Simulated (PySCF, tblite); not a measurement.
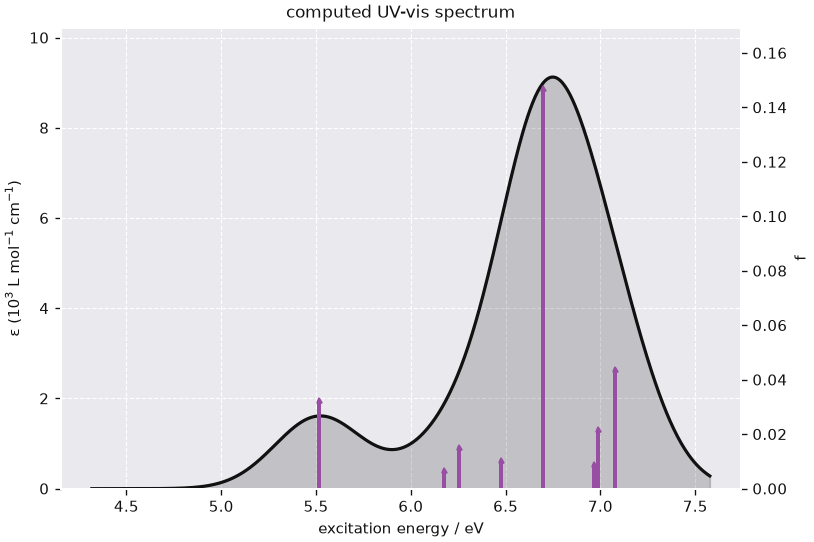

Vertical TDDFT excitations, B3LYP/def2-SVPD in PySCF 2.14.0, at a GFN2-xTB geometry (a minimum by its frequencies), gas phase. The lowest 8 singlet states are shown; each is broadened by a Gaussian of 1/e half-width 0.33 eV. Sticks give oscillator strengths (right axis).

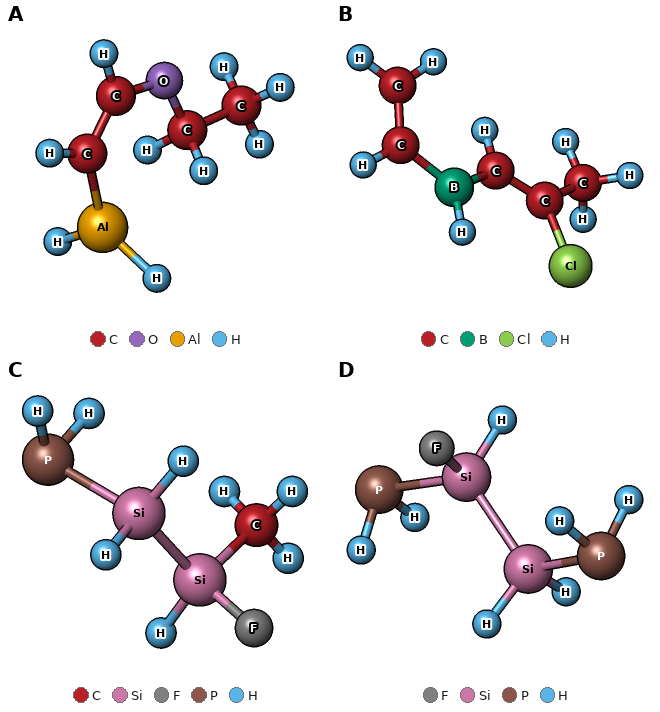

Question: Which molecule gives this spectrum? Choose among the lettered structures.

Answer: Structure C, CH₈FPSi₂, SMILES C[Si@@H](F)[SiH2]P. Its lowest singlet lies at 5.52 eV (f = 0.033) and the brightest of those computed is S5 at 6.70 eV (185 nm), f = 0.147, mainly HOMO → LUMO+2 (51 %).

Caveats: the tight-binding geometry is rougher than a DFT one and adds to the error; one conformer of a flexible molecule; core orbitals are frozen in the response.
